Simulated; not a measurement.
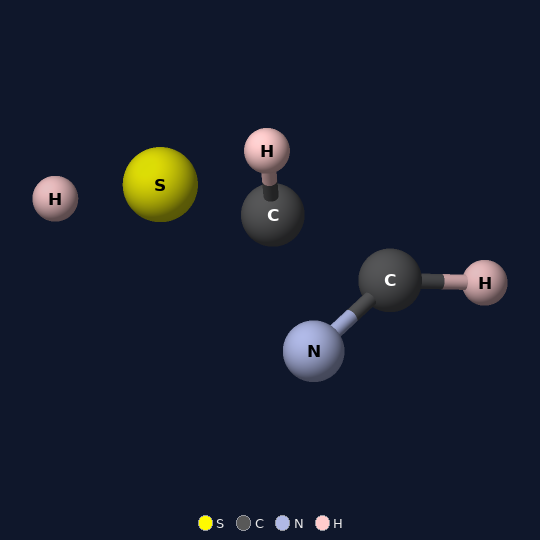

The picture shows the input geometry.

Input:

```yaml
crystal:
  periodic: [false, false, false]
  atoms:
    - {symbol: S, position_ang: [-0.926223, 0.730693, -1.783194]}
    - {symbol: C, position_ang: [0.166716, 0.365780, 0.117643]}
    - {symbol: C, position_ang: [0.844303, -1.258915, 0.481528]}
    - {symbol: N, position_ang: [-0.436639, -0.980863, 1.323592]}
    - {symbol: H, position_ang: [-2.041114, 1.820312, -1.157775]}
    - {symbol: H, position_ang: [0.709576, 1.471419, 0.687217]}
    - {symbol: H, position_ang: [1.759757, -2.233425, 0.273989]}
basis:
  gaussian: {orbitals: def2-SVP, fitting: {mean_field: cc-pVTZ-jkfit}}
total_charge: 1
magnetization: {spin_polarized: true, initial_magnetization: 1}
hamiltonian: {xc: {name: HF}}
correlation: {method: bccd_t, electrons: all, diis_vectors: 2}
```

It was started with:

```sh
dft run in.yaml --threads 2 --pin off --events-out ev --progress --plain --max-ram 4352MiB
```

Result (its end):

```
perturbative correction -1.27941607 eV, -0.0470176733 hartree
Total energy: -14399.88399847 eV, -529.1859763520 hartree
```

The run converged.

Cost: the run behind this (7 atoms in its input) took 5.5 min of wall time on 2 threads of Arm Neoverse V1. The host was shared, and the program was a development build.
